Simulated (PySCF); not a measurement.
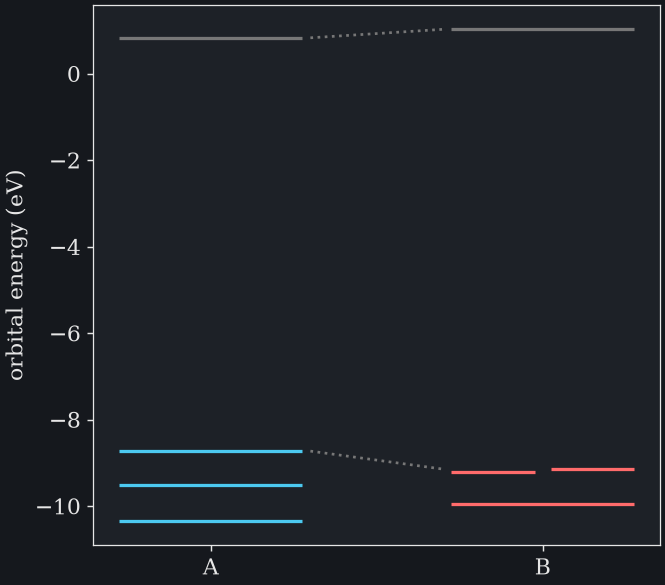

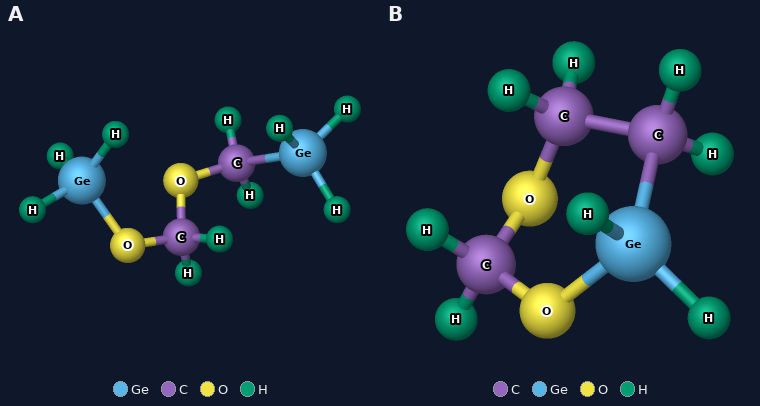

Related molecules: A is C₂H₁₀Ge₂O₂, SMILES [GeH3][CH2]OC[O][GeH3], singlet; B is C₃H₈GeO₂, SMILES C1[CH2][GeH2][O]CO1, singlet. Frontier orbital energies, CAM-B3LYP/def2-SVPD with PySCF 2.14.0, at a GFN2-xTB geometry (no frequency check); drawn are at most three filled levels and, in grey, the LUMO with any level within 0.03 eV of it; dotted lines join the HOMOs and the LUMOs.

What does the change do to the frontier levels?

Answer. From A to B the HOMO falls by 0.42 eV and the LUMO rises by 0.20 eV, so the separation goes from 9.56 to 10.17 eV.

Caveats, for all or some of the runs: empty levels above zero depend strongly on the basis; one conformer of a flexible molecule; the tight-binding geometry is rougher than a DFT one and adds to the error.

Time and hardware: of two timed runs behind this (TDDFT CAM-B3LYP/def2-SVPD; inputs of 14 to 16 atoms), the shorter took 83 s of wall time and the longer 2.5 min, on one thread of Arm Neoverse N1. The hosts were shared with other jobs, which can slow a run.
